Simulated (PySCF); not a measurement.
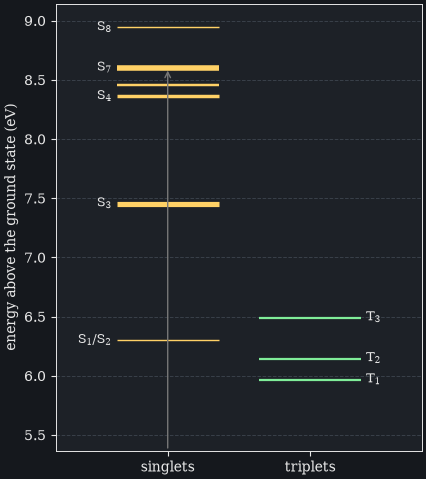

State diagram of CH₃BCl₂ (dichloromethylborane), SMILES CB(Cl)Cl. Vertical TDDFT excitations, ωB97X-D/def2-SVPD with PySCF 2.14.0, at a GFN2-xTB geometry (no frequency check), gas phase. Triplets in the Tamm-Dancoff approximation; only the lowest 8 singlets and 3 triplets were computed. Thicker singlet lines are brighter; the arrow marks the brightest. S0, at zero, lies below the range drawn. States within 0.01 eV of each other are merged, with their strengths summed. The highest state may be half of a pair whose partner wasn't computed.

Question: How many of the triplet levels drawn lie below S1?

Answer: 2 of 3 (T1 5.97 eV, T2 6.15 eV, T3 6.49 eV; S1 6.30 eV).

Question: What is the vertical gap between S1 and T1?

Answer: 0.33 eV: S1/S2 at 6.30 eV, T1 at 5.97 eV.

Question: What are the energy, strength and character of the state that the arrow marks?

Answer: S7 at 8.60 eV (144 nm), f = 0.174, mainly HOMO−1 → LUMO+1 (87 %).

Caveats: the tight-binding geometry is rougher than a DFT one and adds to the error; core orbitals are frozen in the response.

Run time: the TDDFT wB97X-D/def2-SVPD run behind this (7 atoms in its input) took 9.4 s of wall time on one thread (processor not recorded).
